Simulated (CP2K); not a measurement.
# AM1 run of Si3H8 (trisilane)

Aim: the energy change on altering one bond length of Si3H8 (trisilane) at AM1, from 2 runs. 

The calculation is run with CP2K 2026.2.

3 further runs of the same task are left out: 2 that didn't finish, 1 set aside as unsound or not needed.

## 1. The structure to begin with

The species is Si3H8 (11 atoms), meant as a singlet with charge 0. As SMILES, `[SiH3][SiH2][SiH3]`. The shape is that of a PBE0-D4/def2-TZVP optimisation.

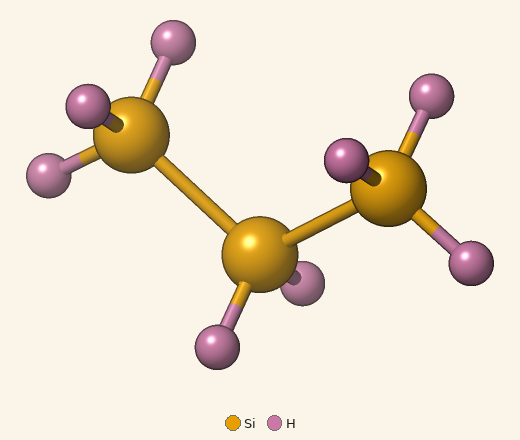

The structure, seen from a chosen angle (silicon amber, hydrogen pink).

## 2. The energy at AM1

Input file qs.inp:

```
&GLOBAL
  PROJECT qs
  RUN_TYPE ENERGY
  PRINT_LEVEL MEDIUM
&END GLOBAL

&FORCE_EVAL
  METHOD Quickstep
  &DFT
    ! Quickstep
    &QS
      METHOD AM1
      EPS_DEFAULT 1.0E-10
      &SE
        &COULOMB
          CUTOFF [angstrom] 50
          RC_RANGE [angstrom] 0
        &END COULOMB
        &EXCHANGE
          CUTOFF [angstrom] 50
          RC_RANGE [angstrom] 0
        &END EXCHANGE
      &END SE
    &END QS
    ! cluster boundary conditions
    &POISSON
      PERIODIC NONE
      POISSON_SOLVER ANALYTIC
    &END POISSON
    &SCF
      SCF_GUESS ATOMIC
      EPS_SCF 1.0E-06
      MAX_SCF 80
      ADDED_MOS 2
      &DIAGONALIZATION
        ALGORITHM STANDARD
      &END DIAGONALIZATION
      &MIXING
        METHOD DIRECT_P_MIXING
        ALPHA 0.4
      &END MIXING
    &END SCF
    ! extra output
    &PRINT
      &MOMENTS
        PERIODIC F
        REFERENCE COM
        MAX_MOMENT 1
      &END MOMENTS
      &MO ON
        ENERGIES T
        OCCUPATION_NUMBERS T
        NDIGITS 6
        &EACH
          QS_SCF 0
        &END EACH
        ADD_LAST NUMERIC
      &END MO
      &HIRSHFELD OFF
      &END HIRSHFELD
    &END PRINT
  &END DFT
  &SUBSYS
    ! box in angstrom
    &CELL
      ABC 21.2 20.3 19.7
      PERIODIC NONE
    &END CELL
    &COORD
      Si    -1.292570     1.366730    -0.525270
      Si    -0.462570    -0.807300    -0.296320
      Si     1.631930    -0.774400     0.742750
      H     -2.625850     1.367720    -1.185120
      H     -0.354030     2.180440    -1.344070
      H     -1.422540     2.000090     0.814640
      H     -0.343400    -1.440160    -1.640160
      H     -1.410380    -1.620800     0.516390
      H      1.515950    -0.154940     2.090430
      H      2.583820     0.031780    -0.068050
      H      2.179610    -2.149160     0.894770
    &END COORD
    &TOPOLOGY
      &CENTER_COORDINATES
      &END CENTER_COORDINATES
    &END TOPOLOGY
  &END SUBSYS
&END FORCE_EVAL
```

Started as:

```sh
$ OMP_NUM_THREADS=1 cp2k.psmp -i qs.inp > qs.out 2>&1
```

Log:

```text
CP2K| version string:                                       CP2K version 2026.2
[...]
 GLOBAL| Method name                                                        CP2K
[...]
 GLOBAL| Run type                                                         ENERGY
[...]
                             - Atoms:                                         11
[...]
                             - Spherical basis functions:                     20
[...]
 Number of electrons:                                                         20
[...]
     1 P_Mix/Diag. 0.40E+00    0.0     0.79475817        -9.6317874019 -9.63E+00
[...]
    16 DIIS/Diag.  0.22E-06    0.0     0.00000048       -13.2106333837 -3.21E-12
  *** SCF run converged in    16 steps ***
  Core-core repulsion energy [eV]:                            822.88772961706775
  Core Hamiltonian energy [eV]:                              -491.25555594494494
  Two-electron integral energy [eV]:                        -1382.22357932575846
  Electronic energy [eV]:                                   -1182.36734560782429
  Total energy [eV]:                                         -359.47961599075637
  Atomic reference energy [eV]:                               360.35219769890756
  Heat of formation [kcal/mol]:                                20.12221381233989
[...]
 SE_DIPOLE| Moment [Debye]         -0.01929757      -0.03367700      -0.01233188
 SE_DIPOLE| Derivative [a.u.]       0.00000000       0.00000000       0.00000000
 ENERGY| Total FORCE_EVAL ( QS ) energy [hartree]            -13.210633383650702
[...]
```

Wall time 0.2 s (1 thread of Arm Neoverse V2, shared host).

## 3. The distorted shape, same level

Input file gas.inp:

```
&GLOBAL
  PROJECT_NAME gas
  RUN_TYPE ENERGY
  PRINT_LEVEL MEDIUM
&END
&FORCE_EVAL
  METHOD QUICKSTEP
  &DFT
    &QS
      METHOD AM1
      EPS_DEFAULT 1.0E-10
      &SE
        &COULOMB
          CUTOFF [angstrom] 50
          RC_RANGE [angstrom] 0
        &END
        &EXCHANGE
          CUTOFF [angstrom] 50
          RC_RANGE [angstrom] 0
        &END
      &END
    &END
    &POISSON
      PERIODIC NONE
      POISSON_SOLVER ANALYTIC
    &END
    &SCF
      SCF_GUESS ATOMIC
      EPS_SCF 1.0E-06
      MAX_SCF 80
      ADDED_MOS 2
      &DIAGONALIZATION
        ALGORITHM STANDARD
      &END
      &MIXING
        METHOD DIRECT_P_MIXING
        ALPHA 0.4
      &END
    &END
    &PRINT
      &MOMENTS
        PERIODIC F
        REFERENCE COM
        MAX_MOMENT 1
      &END
      &MO ON
        ENERGIES T
        OCCUPATION_NUMBERS T
        NDIGITS 6
        &EACH
          QS_SCF 0
        &END
        ADD_LAST NUMERIC
      &END
      &HIRSHFELD OFF
      &END
    &END
  &END
  &SUBSYS
    &CELL
      ABC 21.3 20.7 19.7
      PERIODIC NONE
    &END
    &COORD
      Si    -1.417083     1.692868    -0.559616
      Si    -0.462570    -0.807300    -0.296320
      Si     1.631930    -0.774400     0.742750
      H     -2.750363     1.693858    -1.219466
      H     -0.478543     2.506578    -1.378416
      H     -1.547053     2.326228     0.780294
      H     -0.343400    -1.440160    -1.640160
      H     -1.410380    -1.620800     0.516390
      H      1.515950    -0.154940     2.090430
      H      2.583820     0.031780    -0.068050
      H      2.179610    -2.149160     0.894770
    &END
    &TOPOLOGY
      &CENTER_COORDINATES
      &END
    &END
  &END
&END
```

Started as:

```sh
$ OMP_NUM_THREADS=1 cp2k.psmp gas.inp > gas.out
```

Log:

```text
CP2K| version string:                                       CP2K version 2026.2
[...]
 GLOBAL| Method name                                                        CP2K
[...]
 GLOBAL| Run type                                                         ENERGY
[...]
                             - Atoms:                                         11
[...]
                             - Spherical basis functions:                     20
[...]
 Number of electrons:                                                         20
[...]
     1 P_Mix/Diag. 0.40E+00    0.0     0.79377370        -9.6604390428 -9.66E+00
[...]
    17 DIIS/Diag.  0.40E-06    0.0     0.00000069       -13.1994381583 -6.07E-12
  *** SCF run converged in    17 steps ***
  Core-core repulsion energy [eV]:                            796.50511690631845
  Core Hamiltonian energy [eV]:                              -489.63041039102086
  Two-electron integral energy [eV]:                        -1332.09936986175444
  Electronic energy [eV]:                                   -1155.68009532189808
  Total energy [eV]:                                         -359.17497841557957
  Atomic reference energy [eV]:                               360.35219769890756
  Heat of formation [kcal/mol]:                                27.14732374269645
[...]
 SE_DIPOLE| Moment [Debye]          0.06220613      -0.17403421       0.01623762
 SE_DIPOLE| Derivative [a.u.]       0.00000000       0.00000000       0.00000000
 ENERGY| Total FORCE_EVAL ( QS ) energy [hartree]            -13.199438158270667
[...]
```

Run time: 0.2 s. Hardware: 1 thread of Arm Neoverse V2, shared host.

## 4. Results

At AM1:

| quantity | value |
| --- | --- |
| first shape: total energy | -13.21063 Eh |
| first shape: dipole moment | 0.04 D |
| first shape: HOMO energy | -10.61 eV |
| first shape: LUMO energy | -1.08 eV |
| first shape: HOMO–LUMO gap | 9.53 eV |
| first shape: heat of formation | 20.1 kcal/mol |
| distorted shape: total energy | -13.19944 Eh |
| distorted shape: dipole moment | 0.19 D |
| distorted shape: HOMO energy | -10.06 eV |
| distorted shape: LUMO energy | -1.29 eV |
| distorted shape: HOMO–LUMO gap | 8.77 eV |
| distorted shape: heat of formation | 27.1 kcal/mol |
| energy change with the Si1–Si2 bond stretched from 2.338 to 2.689 Å | 0.305 eV |

In words: With the Si1–Si2 bond stretched from 2.338 to 2.689 Å the energy rises by 0.30 eV (29.4 kJ/mol). The first shape isn't relaxed at this level, so the change isn't measured from a minimum.
